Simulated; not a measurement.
**The gap of MoS2 (P6_3/mmc): a ladder of methods and an error budget**

The study climbs from cheap functionals to G0W0 on MoS2 (P6_3/mmc) and then asks what each convergence step is worth.

Calculated with an electronic-structure code; density functionals, hybrids, G0W0, plane waves, PAW.

The database entry behind the starting cell differs from later determinations by our own check (about 0.3 % long), so it need not match the best structure at ambient conditions.

## (1) Set-up

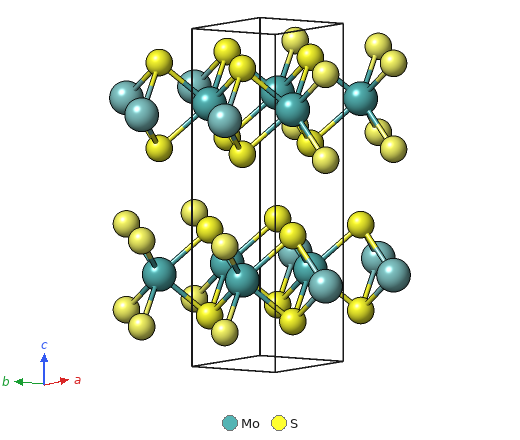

Start, viewed from a free direction; molybdenum teal, sulfur yellow. 2×2×1 cells are drawn. Some periodic images of atoms are drawn too.

The cell and positions come from the Crystallography Open Database and are kept as given unless a step says otherwise. The default PAW set here is soft_2. Its files were made with PBE.

## (2) PBE bands

The cheap functional maps the bands first; the places of the edges decide which points the dearer methods must see.

This step: DFT, PBE, plane waves, PAW.

File input.yaml:

```yaml
crystal:
  lattice:
    - [3.169, 0.0, 0.0]
    - [-1.5845, 2.7444345046, 0.0]
    - [0.0, 0.0, 12.324]
  atoms:
    - { symbol: Mo, position: [0.3333333333, 0.6666666667, 0.25] }
    - { symbol: Mo, position: [0.6666666667, 0.3333333333, 0.75] }
    - { symbol: S, position: [0.3333333333, 0.6666666667, 0.623] }
    - { symbol: S, position: [0.6666666667, 0.3333333333, 0.123] }
    - { symbol: S, position: [0.3333333333, 0.6666666667, 0.877] }
    - { symbol: S, position: [0.6666666667, 0.3333333333, 0.377] }
kpoints:
  mp_grid: { grid: [12, 12, 2] }
  band_path:
    path:
      - [[0.0, 0.0, 0.0], [0.5, 0.0, 0.0], [0.33333333, 0.33333333, 0.0], [0.0, 0.0, 0.0], [0.0, 0.0, 0.5], [0.5, 0.0, 0.5], [0.33333333, 0.33333333, 0.5], [0.0, 0.0, 0.5]]
      - [[0.5, 0.0, 0.5], [0.5, 0.0, 0.0]]
      - [[0.33333333, 0.33333333, 0.5], [0.33333333, 0.33333333, 0.0]]
    npoints: 10
hamiltonian:
  xc: pbe
scf:
  occupations: { method: fermi_dirac, width: 0.02 }
  n_extra_bands: 6
output:
  eigenvalues: true
  write_density: true
  write_potential: true
  elf: true
  volumetric_format: npy
```

The run is started by

```bash
$ dft run input.yaml --threads 3 --pin off --max-ram 64512MiB --backend cuda --events-out ev --progress --plain --runs-dir out --devices 1 --max-vram 24GiB  # rebuilt from the run's record
```

Numbers of over 12 decimals in the logs are rounded to 6 here.

Log:

```text
scf.n_extra_bands = 6 over 26 filled bands (N_el = 52.0): the run solves 32 bands
GPUs: using 1 of 1 available (devices: 1).
Engine: dft, x86_64-unknown-linux-gnu
Pseudopotentials: kind: paw
Pseudopotential: Mo, paw, valence charge 14, recommended cutoff 420 eV (normal), Mo.paw
Pseudopotential: S, paw, valence charge 6, recommended cutoff 420 eV (normal), S.paw
Functional definition: PBE
  parameter kappa = 0.804
  parameter beta = 0.066725
  exchange = pbe_x(kappa = kappa, mu = beta*pi^2/3)
  correlation = pbe_c(beta = beta)
device memory: the entry about to start is reckoned to put 2.8 GiB on a device that reports 73.3 GiB free (of which the cap on the GPU budget leaves the run 24.0 GiB)
GPU FFT provider: cuFFT
GPU libraries: cuBLAS 13.8.2, cuFFT 12.4.0, cuSOLVER 12.3.4
Crystal: 6 atoms, lattice volume = 107.183 Å³
Basis set: ecut = 420 eV, 2081 PW (Γ)
Bands: 32, of which v1, the nominal top of the filled ones, is band 26 counted from 1 (25 counted from 0)
Symmetry: 24 space group operations
Space group: P63/mmc (ITA 194), of the structure as read, at distance tolerance 4.8e-5 Å
k-points: 38 of 288
Non-local potential: Mo, projectors of the file, l = 0: 3, l = 1: 2, l = 2: 2, l = 3: 1
Non-local potential: S, projectors of the file, l = 0: 2, l = 1: 2, l = 2: 2
PAW form: soft (Blöchl's): semilocal exchange-correlation on the pseudo side does not see the compensation charge
PAW one-centre angular grid: Mo, 590 points (default); XC on 64 Gauss nodes
PAW one-centre angular grid: S, 110 points (default); XC on 64 Gauss nodes
Initial density: superposition of atomic densities (neutral atoms: chi_scale 0, normalization atom), corrected by the library's trained network
Initial wavefunctions: pseudopotential atomic-orbital guess
GPU buffer pool allocated for 51840 grid points (all kernels)
GPU transforms: local potential and band sums: pruned to the plane-wave sphere, on 24×24×90
Functional: x = pbe(κ = 0.804, μ = 0.219515), c = pbe(β = 0.066725)
SCF iter   1: F=—  HF=-13525.527604 eV  |F-HF|=—  |Δ(HF+E_count)|=         —  Δρ=5.48e-3  dr2=7.50e-3  ethr=1.77e-3  ⟨swp⟩=7.6  Hψ=5527  notcnv=0
preconditioner: auto → Resta (q_TF=auto, 2.418 Å⁻¹)  ε∞=8.7  [insulator: Δε(μ)=0.887 eV  Ē_g=7.750 eV  σ=0.020 eV  W_gap=1.00  n_scr=26 (ndim 8)  ℏωp=21.5 eV  f_vac=0.016  D(μ)=0.00/eV (n_scr^D=0)  ε∞_Penn≈8.7]
SCF iter   2: F=—  HF=-13525.536351 eV  |F-HF|=—  |Δ(HF+E_count)|=   8.75e-3  Δρ=3.13e-3  dr2=2.37e-3  ethr=1.44e-5  ⟨swp⟩=2.0  Hψ=2413  notcnv=0  defer=19
SCF iter   3: F=—  HF=-13525.541125 eV  |F-HF|=—  |Δ(HF+E_count)|=   4.77e-3  Δρ=5.08e-4  dr2=6.55e-4  ethr=4.56e-6  ⟨swp⟩=2.0  Hψ=1993  notcnv=0  defer=19
SCF iter   4: F=—  HF=-13525.541070 eV  |F-HF|=—  |Δ(HF+E_count)|=   5.58e-5  Δρ=1.15e-4  dr2=9.79e-6  ethr=1.26e-6  ⟨swp⟩=2.1  Hψ=1552  notcnv=0  defer=19
SCF iter   5: F=—  HF=-13525.541115 eV  |F-HF|=—  |Δ(HF+E_count)|=   4.58e-5  Δρ=4.31e-5  dr2=1.57e-6  ethr=1.88e-8  ⟨swp⟩=2.0  Hψ=1703  notcnv=0  defer=19
SCF iter   6: F=-13525.541117 eV  HF=-13525.541117 eV  |F-HF|=2.21e-8  |Δ(HF+E_count)|=   1.57e-6  Δρ=8.20e-6  dr2=8.59e-8  ethr=1.92e-10  ⟨swp⟩=4.1  Hψ=4192  notcnv=0
SCF 1 converged in 6 iterations: F = -13525.541117 eV  dr2 = 8.59e-8
[...]
device memory: the entry about to start is reckoned to put 4.1 GiB on a device that reports 71.6 GiB free (of which the cap on the GPU budget leaves the run 24.0 GiB)
NSCF: frozen V_eff on 93 k-points, pencils in batches of 32, up to order 144
SCF converged after 6 iterations
Free energy (F): -13525.541117 eV
Harris-Foulkes:  -13525.541117 eV  (|F-HF|=2.21e-8)
Internal energy: -13525.541117 eV  (E = F + TS)
E sigma→0 (E₀):  -13525.541117 eV
Fermi energy:    11.321621 eV
--- Per-component energies (eV) ---
  E_band       = -312.453273
  E_kinetic    = 1312.078073
  E_local      = -3923.161117  (includes V_loc(G=0)·N_el)
  E_nonlocal   = 398.372739
  E_hartree    = 1508.573290
  E_xc         = -757.135128
  E_vxc        = -810.202464  (∫ρ·V_xc dr)
  E_paw        = -8803.052612  (= ΣΔE_a)
  E_vpaw       = -306.676786  (= ΣTr[D̂ρ^β])
  E_aug_tail   = 0.000083  (compensation charges beyond the density's cutoff)
  E_ewald      = -3261.216446
  E_smearing   = -0.000000  (= −TS)
  E_closure    = -0.000000  (closes the sum)
  Σ components = -13525.541117   (vs F -13525.541117, Δ=0.00e0)
--- Band table (eV; the first three rows and the last of 38) ---
  k-point 0: bands = [... 22 lower, 8.7672, 9.7121, 9.7501, 10.8974, 12.9945, 12.9945, 13.0225, 13.0225, ... 2 higher]
  k-point 1: bands = [... 22 lower, 8.7439, 8.7439, 10.6308, 10.6308, 12.9999, 12.9999, 12.9999, 12.9999, ... 2 higher]
  k-point 2: bands = [... 22 lower, 8.8483, 9.7596, 9.8535, 10.6930, 12.8779, 12.9186, 12.9824, 13.0320, ... 2 higher]
  k-point 37: bands = [... 22 lower, 8.0259, 8.0259, 10.2004, 10.2004, 11.9460, 11.9460, 13.1987, 13.1987, ... 2 higher]
```

Run time: 4.1 s. Hardware: 1 × NVIDIA H100 80GB HBM3 (shared by 3 runs) with 3 threads of AMD EPYC 7R13 (Zen 3), shared host; peak memory 0.99 GiB; 3.8 s of CPU time.

Numbers from this step:

| Item | Value |
| --- | --- |
| filled bands | 26 |
| gap | 0.8845 eV |
| valence top at | Γ |
| conduction bottom at | k = (0.167, 0.167, 0.000) |
| least direct gap | 1.654 eV |

The gap is indirect, with the least direct gap 0.77 eV higher.

Electronic bands along the path, in eV, zero at the top of the highest nominally filled band:

```tsv
point	band 23	band 24	band 25	band 26	band 27	band 28	band 29	band 30
Γ	-2.13	-1.19	-1.15	0.00	2.10	2.10	2.13	2.13
M	-1.73	-1.53	-1.40	-1.28	1.60	1.64	2.00	2.26
K	-2.70	-2.70	-0.77	-0.61	1.05	1.05	1.84	2.83
Γ	-2.13	-1.19	-1.15	0.00	2.10	2.10	2.13	2.13
A	-2.15	-2.15	-0.27	-0.27	2.10	2.10	2.10	2.10
L	-1.63	-1.63	-1.33	-1.33	1.62	1.62	2.14	2.14
H	-2.87	-2.87	-0.70	-0.70	1.05	1.05	2.30	2.30
A	-2.15	-2.15	-0.27	-0.27	2.10	2.10	2.10	2.10
jump to L	-1.63	-1.63	-1.33	-1.33	1.62	1.62	2.14	2.14
M	-1.73	-1.53	-1.40	-1.28	1.60	1.64	2.00	2.26
jump to H	-2.87	-2.87	-0.70	-0.70	1.05	1.05	2.30	2.30
K	-2.70	-2.70	-0.77	-0.61	1.05	1.05	1.84	2.83
```

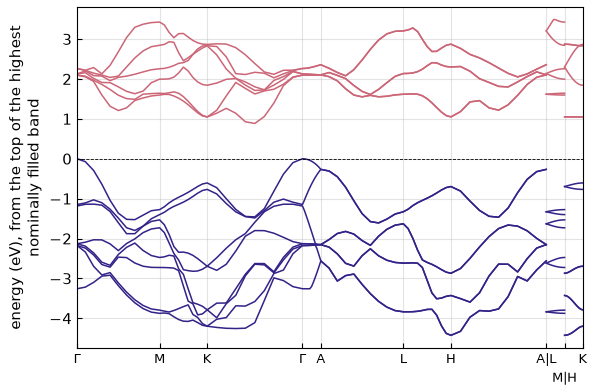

Electronic bands along the path; lines of filled and empty bands in two colours.

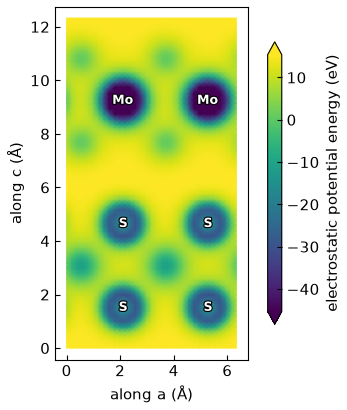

Electrostatic potential energy in the ac plane at fractional y = 0.333, with atoms of Mo and S within 0.2 Å of it. With pseudopotentials it is smooth inside the atoms' cores, unlike the true potential.

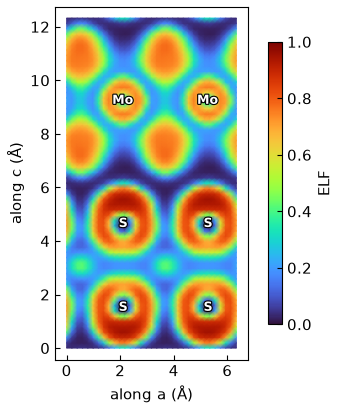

ELF in the ac plane at fractional y = 0.333, with atoms of Mo and S within 0.2 Å of it. It is the smooth field of the valence electrons, not physical close to the nuclei.

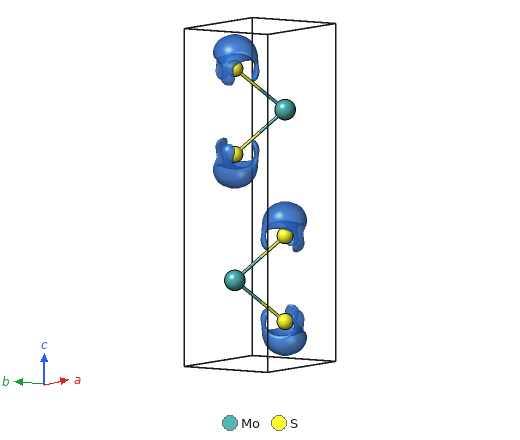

Surface of ELF = 0.85.

## (3) LDA

A second semilocal functional shows how much of the gap hangs on that choice alone.

This step: DFT, LDA, plane waves, PAW.

File input.yaml:

```yaml
crystal:
  lattice:
    - [3.169, 0.0, 0.0]
    - [-1.5845, 2.7444345046, 0.0]
    - [0.0, 0.0, 12.324]
  atoms:
    - { symbol: Mo, position: [0.3333333333, 0.6666666667, 0.25] }
    - { symbol: Mo, position: [0.6666666667, 0.3333333333, 0.75] }
    - { symbol: S, position: [0.3333333333, 0.6666666667, 0.623] }
    - { symbol: S, position: [0.6666666667, 0.3333333333, 0.123] }
    - { symbol: S, position: [0.3333333333, 0.6666666667, 0.877] }
    - { symbol: S, position: [0.6666666667, 0.3333333333, 0.377] }
kpoints:
  mp_grid: { grid: [12, 12, 2] }
  band_path:
    path:
      - [0.0, 0.0, 0.0]
      - [0.5, 0.0, 0.0]
      - [0.33333333, 0.33333333, 0.0]
      - [0.0, 0.0, 0.5]
      - [0.5, 0.0, 0.5]
      - [0.33333333, 0.33333333, 0.5]
      - [0.1666666667, 0.1666666667, 0.0]
    npoints: 1
hamiltonian:
  xc: lda
scf:
  occupations: { method: fixed }
  n_extra_bands: 6
output:
  eigenvalues: true
```

Log:

```text
[...]
GPUs: using 1 of 1 available (devices: 1).
[...]
GPU FFT provider: cuFFT
GPU libraries: cuBLAS 13.8.2, cuFFT 12.4.0, cuSOLVER 12.3.4
Crystal: 6 atoms, lattice volume = 107.183 Å³
Basis set: ecut = 420 eV, 2081 PW (Γ)
Bands: 32, of which v1, the nominal top of the filled ones, is band 26 counted from 1 (25 counted from 0)
Symmetry: 24 space group operations
[...]
k-points: 38 of 288
[...]
--- Band table (eV; the first three rows and the last of 38) ---
  k-point 0: bands = [... 22 lower, 8.5284, 9.4653, 9.5076, 10.6695, 12.7469, 12.7469, 12.7745, 12.7745, ... 2 higher]
  k-point 1: bands = [... 22 lower, 8.5050, 8.5050, 10.4003, 10.4003, 12.7523, 12.7523, 12.7523, 12.7523, ... 2 higher]
  k-point 2: bands = [... 22 lower, 8.6085, 9.4794, 9.6534, 10.4632, 12.6181, 12.6588, 12.7338, 12.7941, ... 2 higher]
  k-point 37: bands = [... 22 lower, 7.8144, 7.8144, 9.9394, 9.9394, 11.6869, 11.6869, 12.8898, 12.8898, ... 2 higher]
[key lines of the parts left out:]
SCF converged after 7 iterations
Free energy (F): -13169.703069 eV
Fermi energy:    10.669547 eV
```

Elapsed: 6 s, on 1 × NVIDIA H100 80GB HBM3 (shared by 3 runs) with 3 threads; peak memory 0.94 GiB; 3.9 s of CPU time.

Numbers from this step:

```yaml
gap: 0.8109 eV
valence_top_at: Γ
conduction_bottom_at: k = (0.167, 0.167, 0.000)
least_direct_gap: 1.649 eV
```

The gap stands −0.07 eV against PBE.

## (4) PBE+SOC

The many-body steps leave out spin-orbit coupling, so its effect is taken from a two-component run, with twice the bands.

This step: DFT, PBE with spin-orbit coupling, plane waves, PAW.

Changes to input.yaml since step 3:

```diff
@@ -25,6 +25,9 @@
 hamiltonian:
-  xc: lda
+  xc: pbe
 scf:
-  occupations: { method: fixed }
-  n_extra_bands: 6
+  occupations: { method: fermi_dirac, width: 0.02 }
+  n_extra_bands: 12
+magnetization:
+  noncollinear: true
+  spin_orbit: true
 output:
```

Log:

```text
[...]
GPUs: using 1 of 1 available (devices: 1).
[...]
non-collinear run that drives no moment, with spin-orbit: no starting moment large enough to seed its density (crystal.atoms[].spin), no starting occupations that ask for one, no magnetisation constraint and no magnetic field, so the semilocal B_xc is pinned to zero
[...]
GPU FFT provider: cuFFT
[...]
k-point 0: bands = [... 48 lower, 9.7573, 9.7573, 10.9024, 10.9024, 12.9530, 12.9530, 12.9816, 12.9816, ... 8 higher]
  k-point 1: bands = [... 48 lower, 10.6351, 10.6351, 10.6351, 10.6351, 12.9601, 12.9601, 12.9601, 12.9601, ... 8 higher]
  k-point 2: bands = [... 48 lower, 9.8565, 9.8565, 10.6974, 10.6974, 12.8687, 12.8687, 12.9100, 12.9100, ... 8 higher]
  k-point 37: bands = [... 48 lower, 10.1295, 10.1295, 10.2759, 10.2759, 11.9438, 11.9438, 11.9467, 11.9467, ... 8 higher]
[key lines of the parts left out:]
SCF converged after 9 iterations
Magnetization: |M| = 0.0000 μB,  M = (+0.0000, +0.0000, +0.0000) μB
Free energy (F): -13527.898130 eV
Fermi energy:    11.323868 eV
```

Elapsed: 6.5 s, on 1 × NVIDIA H100 80GB HBM3 (shared by 3 runs) with 3 threads; peak memory 0.99 GiB.

Numbers from this step:

```yaml
gap: 0.8790 eV
valence_top_at: Γ
conduction_bottom_at: k = (0.167, 0.167, 0.000)
least_direct_gap: 1.621 eV
```

The gap stands −0.01 eV against PBE.

## (5) r2SCAN

The meta-GGA depends on the orbitals through the kinetic-energy density, which usually opens the gap somewhat.

This step: DFT, r2SCAN, plane waves, PAW.

Changes to input.yaml since step 4:

```diff
@@ -25,10 +25,11 @@
 hamiltonian:
-  xc: pbe
+  xc: r2scan
 scf:
-  occupations: { method: fermi_dirac, width: 0.02 }
-  n_extra_bands: 12
-magnetization:
-  noncollinear: true
-  spin_orbit: true
+  occupations: { method: fixed }
+  n_extra_bands: 6
 output:
   eigenvalues: true
+  write_density: true
+  write_potential: true
+  elf: true
+  volumetric_format: npy
```

Log:

```text
[...]
GPUs: using 1 of 1 available (devices: 1).
[...]
GPU FFT provider: cuFFT
GPU libraries: cuBLAS 13.8.2, cuFFT 12.4.0, cuSOLVER 12.3.4
Crystal: 6 atoms, lattice volume = 107.183 Å³
Basis set: ecut = 500 eV, 2739 PW (Γ), exchange–correlation on 96×96×360 points (64 copies of the dense FFT grid, shifted against one another)
[...]
--- Band table (eV; the first three rows and the last of 38) ---
  k-point 0: bands = [... 22 lower, 8.5243, 9.4938, 9.6177, 10.7941, 13.0336, 13.0336, 13.0627, 13.0627, ... 2 higher]
  k-point 1: bands = [... 22 lower, 8.4996, 8.4996, 10.5069, 10.5069, 13.0382, 13.0382, 13.0382, 13.0382, ... 2 higher]
  k-point 2: bands = [... 22 lower, 8.6113, 9.6246, 9.6431, 10.5845, 12.9325, 12.9716, 13.0094, 13.0472, ... 2 higher]
  k-point 37: bands = [... 22 lower, 7.7489, 7.7489, 10.0569, 10.0569, 11.9089, 11.9089, 13.2477, 13.2477, ... 2 higher]
[key lines of the parts left out:]
SCF converged after 7 iterations
Free energy (F): -13564.282374 eV
Fermi energy:    10.794142 eV
```

It took 8.1 s on 1 × NVIDIA H100 80GB HBM3 (shared by 3 runs) with 3 threads; peak memory 1.1 GiB; 9.6 s of CPU time.

This step gave:

* gap: 0.9893 eV
* valence top at: Γ
* conduction bottom at: k = (0.167, 0.167, 0.000)
* least direct gap: 1.763 eV

The gap stands +0.10 eV against PBE.

## (6) HSE06

The screened hybrid is the usual rung above semilocal functionals: a quarter of exact exchange, cut off beyond a few ångström.

This step: DFT, HSE06, plane waves, PAW.

Changes to input.yaml since step 5:

```diff
@@ -13,3 +13,3 @@
 kpoints:
-  mp_grid: { grid: [12, 12, 2] }
+  mp_grid: { grid: [6, 6, 2] }
   band_path:
@@ -25,3 +25,3 @@
 hamiltonian:
-  xc: r2scan
+  xc: hse06
 scf:
@@ -31,5 +31 @@
   eigenvalues: true
-  write_density: true
-  write_potential: true
-  elf: true
-  volumetric_format: npy
```

Log:

```text
[...]
GPUs: using 1 of 1 available (devices: 1).
[...]
davidson cushion auto → on  (no smearing: the cushion is to keep the highest requested band from converging to the state above it; pin scf.eigensolver.cushion to override)
[...]
GPU FFT provider: cuFFT
GPU libraries: cuBLAS 13.8.2, cuFFT 12.4.0, cuSOLVER 12.3.4
Crystal: 6 atoms, lattice volume = 107.183 Å³
Basis set: ecut = 420 eV, 2081 PW (Γ)
[...]
Fermi energy:    10.522562 eV
[...]
--- Band table (eV; the first three rows and the last of 14) ---
  k-point 0: bands = [... 22 lower, 8.1940, 9.1050, 9.2723, 10.5226, 13.3442, 13.3442, 13.3757, 13.3757, ... 2 higher]
  k-point 1: bands = [... 22 lower, 8.1667, 8.1667, 10.2136, 10.2136, 13.3482, 13.3482, 13.3482, 13.3482, ... 2 higher]
  k-point 2: bands = [... 22 lower, 8.2016, 9.1362, 9.2062, 9.6785, 12.6441, 13.0246, 13.1090, 13.2419, ... 2 higher]
  k-point 13: bands = [... 22 lower, 7.2389, 7.2389, 9.8266, 9.8266, 12.0384, 12.0384, 13.5906, 13.5906, ... 2 higher]
[key lines of the parts left out:]
Free energy (F): -13531.565462 eV
```

It took 31 s on 1 × NVIDIA H100 80GB HBM3 (shared by 3 runs) with 3 threads; peak memory 1.3 GiB.

This step gave:

| Property | Result |
| --- | --- |
| gap | 1.444 eV |
| valence top at | Γ |
| conduction bottom at | k = (0.167, 0.167, 0.000) |
| least direct gap | 2.116 eV |

The gap stands +0.56 eV against PBE.

## (7) PBE0

PBE0 keeps its quarter of exact exchange at all distances, which suits crystals with ε∞ near 4 best.

This step: DFT, PBE0, plane waves, PAW.

Changes to input.yaml since step 6:

```diff
@@ -25,3 +25,3 @@
 hamiltonian:
-  xc: hse06
+  xc: pbe0
 scf:
```

Log:

```text
[...]
GPUs: using 1 of 1 available (devices: 1).
[...]
GPU FFT provider: cuFFT
GPU libraries: cuBLAS 13.8.2, cuFFT 12.4.0, cuSOLVER 12.3.4
Crystal: 6 atoms, lattice volume = 107.183 Å³
Basis set: ecut = 420 eV, 2081 PW (Γ)
Bands: 32, of which v1, the nominal top of the filled ones, is band 26 counted from 1 (25 counted from 0)
Symmetry: 24 space group operations
[...]
k-points: 14 of 72
[...]
Fermi energy:    10.188729 eV
[...]
--- Band table (eV; the first three rows and the last of 14) ---
  k-point 0: bands = [... 22 lower, 7.8318, 8.7415, 8.8925, 10.1887, 13.6981, 13.6981, 13.7342, 13.7342, ... 2 higher]
  k-point 1: bands = [... 22 lower, 7.8044, 7.8044, 9.8690, 9.8690, 13.7031, 13.7031, 13.7031, 13.7031, ... 2 higher]
  k-point 2: bands = [... 22 lower, 7.8305, 8.7769, 8.8347, 9.3254, 12.9945, 13.3780, 13.4611, 13.6034, ... 2 higher]
  k-point 13: bands = [... 22 lower, 6.8492, 6.8492, 9.4823, 9.4823, 12.3605, 12.3605, 13.9498, 13.9498, ... 2 higher]
[key lines of the parts left out:]
Free energy (F): -13531.529881 eV
```

Elapsed: 19 s, on 1 × NVIDIA H100 80GB HBM3 (shared by 3 runs) with 3 threads; peak memory 1.3 GiB.

Numbers from this step:

```yaml
gap: 2.111 eV
valence_top_at: Γ
conduction_bottom_at: k = (0.167, 0.167, 0.000)
least_direct_gap: 2.777 eV
```

The gap stands +1.23 eV against PBE.

(Continued in part 2 of 3.)

[Paths, hosts, dates, memory and timing lines, banners, echoed tables and standing remarks are left out of the program output.]

[Logs are printed without paths, hosts, clocks, repeated set-up lines and the standing remarks that a program may print on its own settings, such as how far it seeks lower states.]

[Runs of the session that timed out or met a known fault of the program may be left out.]

[Cells called generated may have been cut or substituted from an entry of the Crystallography Open Database or the Materials Project.]

[Hosts, paths, dates, database ids (printed as entryN), source tags and the programs' standing remarks are cut or masked in the printed files.]
